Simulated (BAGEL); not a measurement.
**HF/6-311G(d,p) (density fitting with tzvpp-jkfit, Cartesian functions) run of C3H9N (SMILES CCCN)**

Aim: the energy difference between two shapes of C3H9N at HF/6-311G** (density fitting with tzvpp-jkfit, Cartesian functions), from 2 runs. 

The calculation is run with BAGEL 1.2.2.

### 1 The structure to begin with

C3H9N has 13 atoms, charge 0, and is taken as a singlet. As SMILES, `CCCN`. The coordinates come from a PBE0-D4/def2-TZVP relaxation. This is one conformer, not always the lowest.

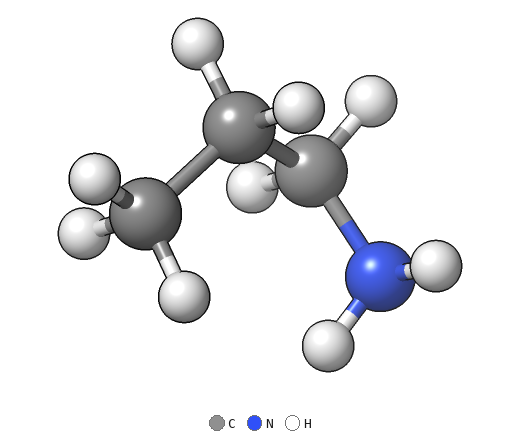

The structure, seen from a chosen angle (carbon grey, nitrogen blue, hydrogen white).

### 2 Energy and forces at HF/6-311G(d,p) (density fitting with tzvpp-jkfit, Cartesian functions)

Input file input.json:

```json
{ "bagel": [

{
  "title": "molecule",
  "basis": "6-311gss.json",
  "df_basis": "tzvpp-jkfit",
  "angstrom": "false",
  "cartesian": "true",
  "geometry": [
    { "atom": "C", "xyz": [    -2.60385363,     0.41914125,     0.96319341 ] },
    { "atom": "C", "xyz": [    -0.56370530,    -1.49042699,     0.30802536 ] },
    { "atom": "C", "xyz": [     2.07699798,    -0.34449707,     0.12774549 ] },
    { "atom": "N", "xyz": [     2.46420287,     1.55429974,    -1.81697167 ] },
    { "atom": "H", "xyz": [    -4.45786393,    -0.47526612,     1.11134793 ] },
    { "atom": "H", "xyz": [    -2.20568833,     1.34038274,     2.77128336 ] },
    { "atom": "H", "xyz": [    -2.75314199,     1.89577325,    -0.47432126 ] },
    { "atom": "H", "xyz": [    -1.01988519,    -2.41431410,    -1.49080494 ] },
    { "atom": "H", "xyz": [    -0.53403660,    -2.99086954,     1.73590242 ] },
    { "atom": "H", "xyz": [     2.57324006,     0.51079297,     1.94755174 ] },
    { "atom": "H", "xyz": [     3.45215168,    -1.85778975,    -0.18519316 ] },
    { "atom": "H", "xyz": [     2.01482599,     0.85302237,    -3.54096881 ] },
    { "atom": "H", "xyz": [     1.34000479,     3.07326160,    -1.52274131 ] }
  ]
},

{
  "title": "force",
  "method": [
    {
      "title": "hf",
      "maxiter": 100
    }
  ]
}

]}
```

The basis set 6-311G** is read from a file made from the Basis Set Exchange's data (not shown).

The run is started by

```bash
$ BAGEL_NUM_THREADS=1 BAGEL input.json > input.out
```

Standard output:

```text
* using 1 threads per process

  ===============================================================
  ===============================================================

  Cartesian basis functions are used
  *** Geometry ***

  { "atom" : "C", "xyz" : [     -2.603854,      0.419141,      0.963193 ] },
  { "atom" : "C", "xyz" : [     -0.563705,     -1.490427,      0.308025 ] },
  { "atom" : "C", "xyz" : [      2.076998,     -0.344497,      0.127745 ] },
  { "atom" : "N", "xyz" : [      2.464203,      1.554300,     -1.816972 ] },
  { "atom" : "H", "xyz" : [     -4.457864,     -0.475266,      1.111348 ] },
  { "atom" : "H", "xyz" : [     -2.205688,      1.340383,      2.771283 ] },
  { "atom" : "H", "xyz" : [     -2.753142,      1.895773,     -0.474321 ] },
  { "atom" : "H", "xyz" : [     -1.019885,     -2.414314,     -1.490805 ] },
  { "atom" : "H", "xyz" : [     -0.534037,     -2.990870,      1.735902 ] },
  { "atom" : "H", "xyz" : [      2.573240,      0.510793,      1.947552 ] },
  { "atom" : "H", "xyz" : [      3.452152,     -1.857790,     -0.185193 ] },
  { "atom" : "H", "xyz" : [      2.014826,      0.853022,     -3.540969 ] },
  { "atom" : "H", "xyz" : [      1.340005,      3.073262,     -1.522741 ] },

  Number of auxiliary basis functions:      540

  Since a DF basis is specified, we compute 2- and 3-index integrals:
    o Being stored without compression. Storage requirement is 0.073 GB

  Number of basis functions:      130
  Number of electrons      :       34

    * METHOD: MOLECULE                             0.33

  The gradients will be computed analytically.

  *** RHF ***

  === Nuclear Repulsion ===
   133.6347339035

      * DIIS with orbital gradients will be used.

  === RHF iteration (6-311gss.json) ===
      0       -118.32721023          0.18253958           0.12
      1       -104.12282660          0.14400578           0.12
      2       -143.90510808          0.13190059           0.12
      3       -169.73451952          0.08154901           0.12
      4       -173.03625585          0.02247493           0.12
      5       -173.23963184          0.01224962           0.12
      6       -173.31684224          0.00434925           0.12
      7       -173.33176476          0.00101170           0.11
      8       -173.33258522          0.00033962           0.11
      9       -173.33267530          0.00010189           0.11
     10       -173.33268835          0.00001945           0.11
     11       -173.33268886          0.00000613           0.11
     12       -173.33268890          0.00000153           0.11
     13       -173.33268890          0.00000038           0.11
     14       -173.33268890          0.00000016           0.11
     15       -173.33268890          0.00000005           0.11
     16       -173.33268890          0.00000002           0.11
     17       -173.33268890          0.00000001           0.11
    * SCF iteration converged.

    * Permanent dipole moment:
           (    0.528711,     0.163261,     0.021293) a.u.

  * Nuclear energy gradient

    o Atom   0
        x          0.0075386202
        y         -0.0062827327
        z         -0.0020398526
    o Atom   1
        x         -0.0000881249
        y          0.0093107153
        z          0.0024127895
    o Atom   2
        x         -0.0085075744
        y          0.0020283183
        z         -0.0059002376
    o Atom   3
        x          0.0092684702
        y         -0.0052995048
        z          0.0088310391
    o Atom   4
        x         -0.0039722922
        y         -0.0017433389
        z          0.0002021983
    o Atom   5
        x          0.0010449109
        y          0.0019628078
        z          0.0038890444
    o Atom   6
        x          0.0001155170
        y          0.0035056218
        z         -0.0035068315
    o Atom   7
        x         -0.0005547385
        y         -0.0020897851
        z         -0.0040796543
    o Atom   8
        x          0.0001309702
        y         -0.0038023130
        z          0.0032566935
    o Atom   9
        x          0.0010996796
        y          0.0021504642
        z          0.0048573063
    o Atom  10
        x          0.0036700519
        y         -0.0040781945
        z         -0.0005684695
    o Atom  11
        x         -0.0025530964
        y         -0.0043577547
        z         -0.0096250576
    o Atom  12
        x         -0.0071923935
        y          0.0086956965
        z          0.0022710320
  * Gradient computed with                              3.29

    * METHOD: FORCE                                5.42

  ===============================================================
```

Wall time 6 s (1 thread of Arm Neoverse V2, shared host); peak memory 0.25 GiB.

### 3 The distorted shape, same level

Input file calc.json:

```json
{ "bagel": [

{
  "title": "molecule",
  "basis": "6-311gss.json",
  "df_basis": "tzvpp-jkfit",
  "cartesian": true,
  "geometry": [
    { "atom": "C", "xyz": [ -2.62331025,  0.23903902,  0.84483419 ] },
    { "atom": "C", "xyz": [ -0.48943340, -1.42638229,  0.32883124 ] },
    { "atom": "C", "xyz": [  2.18092725, -0.35887600,  0.07552479 ] },
    { "atom": "N", "xyz": [  2.25212457,  1.52707256, -1.64596468 ] },
    { "atom": "H", "xyz": [ -4.46002766, -0.44664433,  1.26452913 ] },
    { "atom": "H", "xyz": [ -2.19999270,  1.38254064,  2.71221997 ] },
    { "atom": "H", "xyz": [ -2.98288355,  2.00525831, -0.61019823 ] },
    { "atom": "H", "xyz": [ -1.01357161, -2.28030606, -1.21792093 ] },
    { "atom": "H", "xyz": [ -0.48284014, -2.78743296,  1.87149783 ] },
    { "atom": "H", "xyz": [  2.27332163,  0.57453154,  1.96338387 ] },
    { "atom": "H", "xyz": [  3.56733994, -1.79239389, -0.03156410 ] },
    { "atom": "H", "xyz": [  1.98361717,  0.99402996, -3.40854436 ] },
    { "atom": "H", "xyz": [  1.43501267,  3.07853393, -1.49797645 ] }
  ]
},
{
  "title": "force",
  "method": [
    { "title": "hf", "maxiter": 100 }
  ]
}

]}
```

The basis set 6-311G** is read from a file made from the Basis Set Exchange's data (not shown).

The run is started by

```bash
$ BAGEL_NUM_THREADS=1 BAGEL calc.json > calc.out
```

Standard output:

```text
* using 1 threads per process

  ===============================================================
  ===============================================================

  Cartesian basis functions are used
  *** Geometry ***

  { "atom" : "C", "xyz" : [     -2.623310,      0.239039,      0.844834 ] },
  { "atom" : "C", "xyz" : [     -0.489433,     -1.426382,      0.328831 ] },
  { "atom" : "C", "xyz" : [      2.180927,     -0.358876,      0.075525 ] },
  { "atom" : "N", "xyz" : [      2.252125,      1.527073,     -1.645965 ] },
  { "atom" : "H", "xyz" : [     -4.460028,     -0.446644,      1.264529 ] },
  { "atom" : "H", "xyz" : [     -2.199993,      1.382541,      2.712220 ] },
  { "atom" : "H", "xyz" : [     -2.982884,      2.005258,     -0.610198 ] },
  { "atom" : "H", "xyz" : [     -1.013572,     -2.280306,     -1.217921 ] },
  { "atom" : "H", "xyz" : [     -0.482840,     -2.787433,      1.871498 ] },
  { "atom" : "H", "xyz" : [      2.273322,      0.574532,      1.963384 ] },
  { "atom" : "H", "xyz" : [      3.567340,     -1.792394,     -0.031564 ] },
  { "atom" : "H", "xyz" : [      1.983617,      0.994030,     -3.408544 ] },
  { "atom" : "H", "xyz" : [      1.435013,      3.078534,     -1.497976 ] },

  Number of auxiliary basis functions:      540

  Since a DF basis is specified, we compute 2- and 3-index integrals:
    o Being stored without compression. Storage requirement is 0.073 GB

  Number of basis functions:      130
  Number of electrons      :       34

    * METHOD: MOLECULE                             0.34

  The gradients will be computed analytically.

  *** RHF ***

  === Nuclear Repulsion ===
   137.2109087849

      * DIIS with orbital gradients will be used.

  === RHF iteration (6-311gss.json) ===
      0       -117.59911228          0.18577990           0.12
      1       -102.67673419          0.14633035           0.12
      2       -145.58437764          0.13189289           0.12
      3       -170.09706401          0.07637767           0.11
      4       -172.94291385          0.02329953           0.11
      5       -173.14479057          0.01400074           0.11
      6       -173.24252254          0.00546501           0.12
      7       -173.26580550          0.00111704           0.11
      8       -173.26682552          0.00034555           0.11
      9       -173.26692016          0.00010525           0.11
     10       -173.26693366          0.00002003           0.11
     11       -173.26693429          0.00000564           0.11
     12       -173.26693434          0.00000188           0.11
     13       -173.26693434          0.00000059           0.11
     14       -173.26693434          0.00000021           0.11
     15       -173.26693434          0.00000006           0.11
     16       -173.26693434          0.00000002           0.11
     17       -173.26693434          0.00000001           0.11
    * SCF iteration converged.

    * Permanent dipole moment:
           (    0.302994,     0.112219,     0.162715) a.u.

  * Nuclear energy gradient

    o Atom   0
        x          0.0067769125
        y         -0.1472624149
        z         -0.0348268802
    o Atom   1
        x         -0.0247555314
        y          0.0173432782
        z         -0.0647878006
    o Atom   2
        x          0.0704818886
        y         -0.0149996771
        z         -0.0958211012
    o Atom   3
        x         -0.0720819131
        y          0.0087533694
        z          0.0880793087
    o Atom   4
        x          0.0096200517
        y          0.0241085411
        z          0.0072848571
    o Atom   5
        x          0.0069940175
        y          0.0196802813
        z          0.0341868588
    o Atom   6
        x         -0.0130177421
        y          0.0541139015
        z         -0.0309465750
    o Atom   7
        x          0.0170961794
        y          0.0631662834
        z          0.0910264023
    o Atom   8
        x         -0.0013352903
        y          0.0076515226
        z          0.0026682710
    o Atom   9
        x         -0.0217740844
        y          0.0091455374
        z          0.0097062112
    o Atom  10
        x         -0.0142586001
        y          0.0104071768
        z          0.0092695755
    o Atom  11
        x         -0.0014314632
        y          0.0094702278
        z          0.0136995064
    o Atom  12
        x          0.0376855749
        y         -0.0615780274
        z         -0.0295386340
  * Gradient computed with                              3.41

    * METHOD: FORCE                                5.50

  ===============================================================
```

Wall time 6.3 s (1 thread of Arm Neoverse V2, shared host); peak memory 0.25 GiB.

### 4 Outcome

Level: HF/6-311G** (density fitting with tzvpp-jkfit, Cartesian functions).

| quantity | value |
| --- | --- |
| first shape: total energy | -173.33269 Eh |
| first shape: dipole moment | 1.41 D |
| first shape: largest force on an atom | 0.712 eV/Å |
| distorted shape: total energy | -173.26693 Eh |
| distorted shape: dipole moment | 0.92 D |
| distorted shape: largest force on an atom | 7.789 eV/Å |
| energy change with the atoms displaced | 1.789 eV |

What this shows: With the atoms displaced the energy rises by 1.79 eV (41 kcal/mol). The first shape isn't relaxed at this level, so the change isn't measured from a minimum. The largest force (first shape) is 0.71 eV/Å: the shape isn't a stationary point for this species at this level.
